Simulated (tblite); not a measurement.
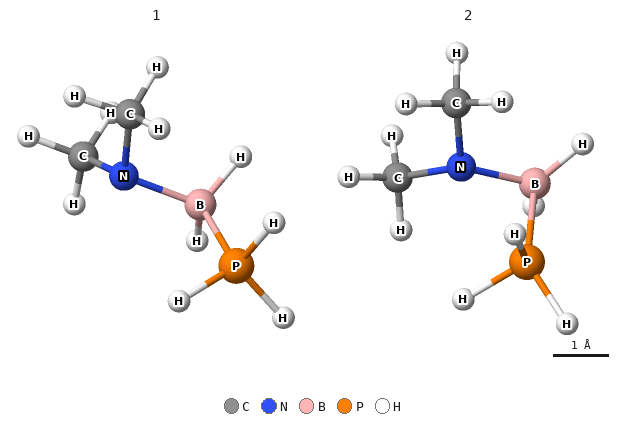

Two geometries of C2H11BNP, drawn at one scale. One is the start of a relaxation, the other its converged end. Style: ball-and-stick. Shown from a free direction.

These are results of GFN2-xTB geometry optimisation, gas phase in tblite 0.8.0, not measurements. 

Which geometry has the lower energy?

Structure 2 is the relaxed one. The energy falls by 0.967 eV in 116 geometry steps. The largest move after the best rigid fit is that of an H atom, 1.33 Å. By element the largest moves are H 1.33 Å, B 0.63 Å, C 0.54 Å, P 0.53 Å, N 0.50 Å. Near-neighbour distances that change, for instance: N–P 2.839 → 2.237 Å, B–P 1.901 → 1.953 Å, H–P 1.418 → 1.375 Å, H–P 1.405 → 1.437 Å. Among the angles between lasting bonds that change: N–B–P 110.0° → 78.9°, B–P–H 109.7° → 139.9°, H–P–H 109.8° → 95.0°. Groups turn about B–P by about 30°.

Time and hardware: the GFN2-xTB geometry optimisation behind this (16 atoms in its input) took 0.31 s of wall time on one thread of AMD EPYC 9R45, with a peak memory of 0.18 GiB. The host was shared with other jobs, which can slow a run.
